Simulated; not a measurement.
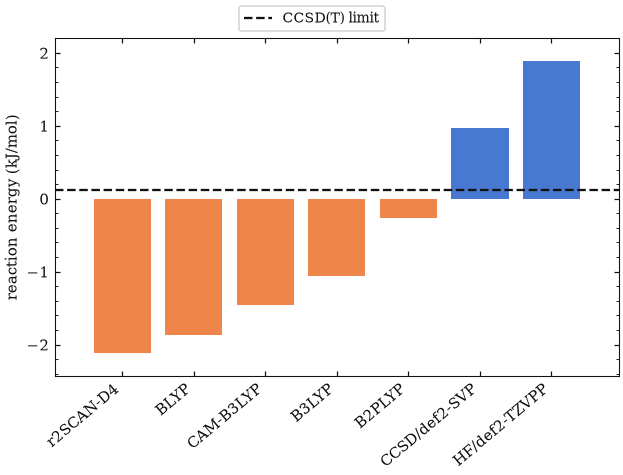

Electronic reaction energy of Si₂PH₇ ([SiH3]P[SiH3]) + SiH₃F (F[SiH3]) → Si₂PH₆F (F[SiH2]P[SiH3]) + SiH₄ ([SiH4]) (SMILES in brackets) at several levels (functionals in def2-TZVPP unless a basis is named), isolated molecules at PBE0-D4 triple-zeta geometries, minima by their frequencies, no zero-point or thermal terms. The line is frozen-core CCSD(T) at the basis limit (MP2 extrapolated from triple and quadruple zeta, plus CCSD(T) less MP2 in a smaller set). B2PLYP holds a correlation term that converges slowly with the basis, so part of the distance to the limit is basis error. No dispersion term is added to BLYP, CAM-B3LYP, B3LYP and B2PLYP. The distance of CCSD/def2-SVP to the limit includes basis error.

Q: What do zero-point energy and temperature add?

A: Zero-point change −2.1 kJ/mol; at 298.15 K and 1 bar the CCSD(T) limit plus thermal terms gives an enthalpy of reaction of −0.8 and a free energy of 2.1 kJ/mol (harmonic PBE0-D4 modes, ideal gas).

Q: Give the values.

A:
```
        level  kJ/mol  less CCSD(T) limit
    r2SCAN-D4    −2.1                −2.2
         BLYP    −1.9                −2.0
    CAM-B3LYP    −1.5                −1.6
        B3LYP    −1.1                −1.2
       B2PLYP    −0.3                −0.4
CCSD/def2-SVP     1.0                 0.8
HF/def2-TZVPP     1.9                 1.8
CCSD(T) limit     0.1                 0.0
```

Note: one conformer of each flexible molecule.
